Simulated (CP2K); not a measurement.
# revPBE-D3(BJ)/TZV2P-MOLOPT-PBE-GTH (core potential) run of [SF3]+ (SMILES F[S+](F)F)

Aim: the vertical ionisation energy of [SF3]+ at revPBE-D3(BJ)/TZV2P-MOLOPT-PBE-GTH (core potential), from 2 runs. 

Program for the calculation: CP2K 2026.2.

1 further run of the same task is left out (set aside as unsound or not needed).

**1. The molecule**

[SF3]+ has 4 atoms, charge +1, and is taken as a singlet. As SMILES, `F[S+](F)F`. Geometry: relaxed at PBE0-D4/def2-TZVP.

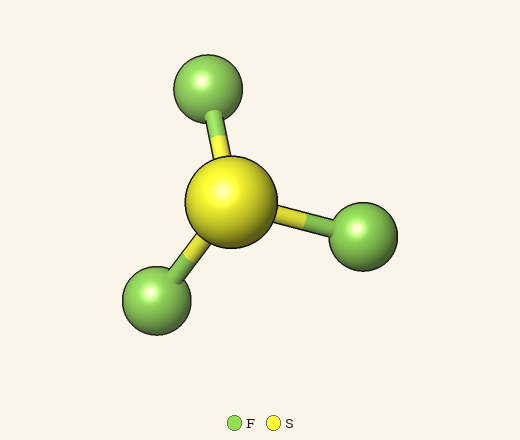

Viewed from a chosen angle; fluorine green, sulfur yellow.

**2. The energy at revPBE-D3(BJ)/TZV2P-MOLOPT-PBE-GTH (core potential)**

gas.inp reads:

```
&GLOBAL
   PROJECT_NAME gas
   RUN_TYPE ENERGY
   PRINT_LEVEL MEDIUM
&END GLOBAL

&FORCE_EVAL
   METHOD QS
   &DFT
      BASIS_SET_FILE_NAME BASIS_MOLOPT_UZH
      POTENTIAL_FILE_NAME POTENTIAL_UZH
      CHARGE 1
      MULTIPLICITY 1
      &QS
         METHOD GPW
         EPS_DEFAULT 1.0E-10
      &END QS
      &MGRID
         CUTOFF 400
         REL_CUTOFF 50
         NGRIDS 4
      &END MGRID
      &POISSON
         PERIODIC NONE
         POISSON_SOLVER MULTIPOLE
      &END POISSON
      &SCF
         SCF_GUESS ATOMIC
         EPS_SCF 1.0E-06
         MAX_SCF 30
         &OT ON
            MINIMIZER DIIS
            PRECONDITIONER FULL_SINGLE_INVERSE
         &END OT
         &OUTER_SCF
            EPS_SCF 1.0E-06
            MAX_SCF 8
         &END OUTER_SCF
      &END SCF
      &XC
         &XC_FUNCTIONAL
            &PBE
               PARAMETRIZATION REVPBE
            &END PBE
         &END XC_FUNCTIONAL
         &VDW_POTENTIAL
            POTENTIAL_TYPE PAIR_POTENTIAL
            &PAIR_POTENTIAL
               TYPE DFTD3(BJ)
               PARAMETER_FILE_NAME dftd3.dat
               REFERENCE_FUNCTIONAL revPBE
               R_CUTOFF 15
            &END PAIR_POTENTIAL
         &END VDW_POTENTIAL
      &END XC
      &PRINT
         &MOMENTS
            PERIODIC F
            REFERENCE COM
            MAX_MOMENT 1
         &END MOMENTS
         &MO_CUBES
            NLUMO 5
            NHOMO -1
            WRITE_CUBE F
         &END MO_CUBES
         &HIRSHFELD OFF
         &END HIRSHFELD
      &END PRINT
   &END DFT
   &SUBSYS
      &CELL
         ABC [angstrom] 8.2 9.3 8.8
         PERIODIC NONE
      &END CELL
      &COORD
         F      4.684220     4.907265     5.297590
         S      4.493970     4.657675     3.828090
         F      3.515780     3.518775     3.891230
         F      3.550830     5.781225     3.502410
      &END COORD
      &KIND F
         BASIS_SET TZV2P-MOLOPT-PBE-GTH-q7
         POTENTIAL GTH-PBE-q7
      &END KIND
      &KIND S
         BASIS_SET TZV2P-MOLOPT-PBE-GTH-q6
         POTENTIAL GTH-PBE-q6
      &END KIND
   &END SUBSYS
&END FORCE_EVAL
```

On the command line:

```bash
$ OMP_NUM_THREADS=1 cp2k.psmp -i gas.inp > gas.out 2>&1
```

The program printed (excerpt; [...] marks lines left out):

```text
CP2K| version string:                                       CP2K version 2026.2
[...]
 GLOBAL| Method name                                                        CP2K
[...]
 GLOBAL| Run type                                                         ENERGY
[...]
 DFT| Spin restricted Kohn-Sham (RKS) calculation                            RKS
 DFT| Multiplicity                                                             1
[...]
 DFT| Charge                                                                   1
[...]
 FUNCTIONAL| PBE:
[...]
 QS| Method:                                                                 GPW
[...]
 QS| Density cutoff [a.u.]:                                                200.0
[...]
 QS| Relative density cutoff [a.u.]:                                        25.0
[...]
                             - Atoms:                                          4
[...]
                             - Spherical basis functions:                    116
[...]
 Number of electrons:                                                         26
[...]
     1 OT DIIS     0.80E-01    3.3     0.15429549       -79.6858352813 -7.97E+01
[...]
     5 OT DIIS     0.80E-01    4.3     0.00000090       -82.6535166364 -5.08E-10
  *** SCF run converged in     5 steps ***
[...]
  Overlap energy of the core charge distribution:               0.00000007830343
  Self energy of the core charge distribution:               -217.23277277652096
  Core Hamiltonian energy:                                     59.62043538374625
  Hartree energy:                                              91.03474095674406
  Exchange-correlation energy:                                -16.07122693484781
  Dispersion energy:                                           -0.00469334381347
  Total energy:                                               -82.65351663638850
[...]
                     Mulliken Population Analysis
 #  Atom  Element  Kind  Atomic population                           Net charge
       1     F        1          7.027164                             -0.027164
       2     S        2          4.918889                              1.081111
       3     F        1          7.026874                             -0.026874
       4     F        1          7.027072                             -0.027072
 # Total charge                             26.000000                  1.000000
[...]
  Dipole moment [Debye]
    X=  0.1237113E+01 Y= -0.1665875E+00 Z= -0.8609668E+00  Total=      1.5163987
[...]
 HOMO - LUMO gap [eV] :    7.386128
 ENERGY| Total FORCE_EVAL ( QS ) energy [hartree]            -82.653516636388503
[...]
```

Wall time 2.4 min (1 thread of Intel Xeon at 2.70GHz, shared host); peak memory 0.64 GiB.

**3. Doublet [SF3]2+, same level**

job.inp reads:

```
&GLOBAL
  PROJECT_NAME job
  RUN_TYPE ENERGY
  PRINT_LEVEL MEDIUM
&END GLOBAL

&FORCE_EVAL
  METHOD QS
  &DFT
    BASIS_SET_FILE_NAME BASIS_MOLOPT_UZH
    POTENTIAL_FILE_NAME POTENTIAL_UZH
    CHARGE 2
    MULTIPLICITY 2
    UKS T
    &QS
      METHOD GPW
      EPS_DEFAULT 1.0E-10
    &END QS
    &MGRID
      CUTOFF 400
      REL_CUTOFF 50
      NGRIDS 4
    &END MGRID
    &POISSON
      PERIODIC NONE
      POISSON_SOLVER MULTIPOLE
    &END POISSON
    &SCF
      SCF_GUESS ATOMIC
      EPS_SCF 1.0E-05
      MAX_SCF 40
      &OT
        MINIMIZER DIIS
        PRECONDITIONER FULL_ALL
      &END OT
      &OUTER_SCF
        EPS_SCF 1.0E-05
        MAX_SCF 2
      &END OUTER_SCF
    &END SCF
    &XC
      &XC_FUNCTIONAL
        &PBE
          PARAMETRIZATION REVPBE
        &END PBE
      &END XC_FUNCTIONAL
      &VDW_POTENTIAL
        POTENTIAL_TYPE PAIR_POTENTIAL
        &PAIR_POTENTIAL
          TYPE DFTD3(BJ)
          PARAMETER_FILE_NAME dftd3.dat
          REFERENCE_FUNCTIONAL revPBE
          R_CUTOFF 15
        &END PAIR_POTENTIAL
      &END VDW_POTENTIAL
    &END XC
    &PRINT
      &MOMENTS
        PERIODIC F
        REFERENCE COM
        MAX_MOMENT 1
      &END MOMENTS
      &MO_CUBES
        NLUMO 2
        NHOMO -1
        WRITE_CUBE F
      &END MO_CUBES
      &HIRSHFELD OFF
      &END HIRSHFELD
    &END PRINT
  &END DFT
  &SUBSYS
    &CELL
      ABC 8.2 9.3 8.8
      PERIODIC NONE
    &END CELL
    &COORD
      F      4.684220     4.907265     5.297590
      S      4.493970     4.657675     3.828090
      F      3.515780     3.518775     3.891230
      F      3.550830     5.781225     3.502410
    &END COORD
    &KIND F
      BASIS_SET TZV2P-MOLOPT-PBE-GTH-q7
      POTENTIAL GTH-PBE-q7
    &END KIND
    &KIND S
      BASIS_SET TZV2P-MOLOPT-PBE-GTH-q6
      POTENTIAL GTH-PBE-q6
    &END KIND
  &END SUBSYS
&END FORCE_EVAL
```

On the command line:

```bash
$ OMP_NUM_THREADS=1 cp2k.psmp -i job.inp > job.out 2>&1
```

The program printed (excerpt; [...] marks lines left out):

```text
CP2K| version string:                                       CP2K version 2026.2
[...]
 GLOBAL| Method name                                                        CP2K
[...]
 GLOBAL| Run type                                                         ENERGY
[...]
 DFT| Spin unrestricted (spin-polarized) Kohn-Sham calculation               UKS
 DFT| Multiplicity                                                             2
[...]
 DFT| Charge                                                                   2
[...]
 FUNCTIONAL| PBE:
[...]
 QS| Method:                                                                 GPW
[...]
 QS| Density cutoff [a.u.]:                                                200.0
[...]
 QS| Relative density cutoff [a.u.]:                                        25.0
[...]
                             - Atoms:                                          4
[...]
                             - Spherical basis functions:                    116
[...]
 Number of electrons:                                                         13
[...]
     1 OT DIIS     0.15E+00    7.8     0.08069863       -78.6491424091 -7.86E+01
[...]
     7 OT DIIS     0.15E+00    3.4     0.00000941       -81.8577913334 -2.29E-07
  *** SCF run converged in     7 steps ***
[...]
  Overlap energy of the core charge distribution:               0.00000007830343
  Self energy of the core charge distribution:               -217.23277277652096
  Core Hamiltonian energy:                                     58.69661437558301
  Hartree energy:                                              92.28935322787356
  Exchange-correlation energy:                                -15.60629289482251
  Dispersion energy:                                           -0.00469334381347
  Total energy:                                               -81.85779133339695
[...]
  Dipole moment [Debye]
    X=  0.1957831E+01 Y= -0.2628250E+00 Z= -0.1356314E+01  Total=      2.3961981
[...]
 WARNING : did not converge in ot_eigensolver
 number of iterations          299  exceeded maximum
 current gradient / target gradient   2.8111695529302656E-005  /    1.0000000000000001E-005
[...]
 HOMO - LUMO gap [eV] :    1.460583
 ENERGY| Total FORCE_EVAL ( QS ) energy [hartree]            -81.857791333396946
[...]
```

It took 4.1 min on 1 thread of Intel Xeon at 2.70GHz, shared host; peak memory 0.79 GiB.

**4. Results**

Level: revPBE-D3(BJ)/TZV2P-MOLOPT-PBE-GTH (core potential).

| quantity | value |
| --- | --- |
| singlet [SF3]+: total energy | -82.65352 Eh |
| singlet [SF3]+: HOMO energy | -17.40 eV |
| singlet [SF3]+: LUMO energy | -10.01 eV |
| singlet [SF3]+: HOMO–LUMO gap | 7.39 eV |
| singlet [SF3]+: dispersion energy | -12.32 kJ/mol |
| doublet [SF3]2+: total energy | -81.85779 Eh |
| doublet [SF3]2+: HOMO energy (highest over α and β) | -27.30 eV |
| doublet [SF3]2+: LUMO energy (lowest over α and β) | -25.84 eV |
| doublet [SF3]2+: dispersion energy | -12.32 kJ/mol |
| doublet [SF3]2+: ⟨S²⟩ | 0.754 |
| vertical ionisation energy (to the doublet dication) | 21.653 eV |

In words: Removing an electron at fixed nuclei costs 21.65 eV (499 kcal/mol). The negative HOMO energy of the first species, 17.40 eV, lies 4.25 eV below that difference.
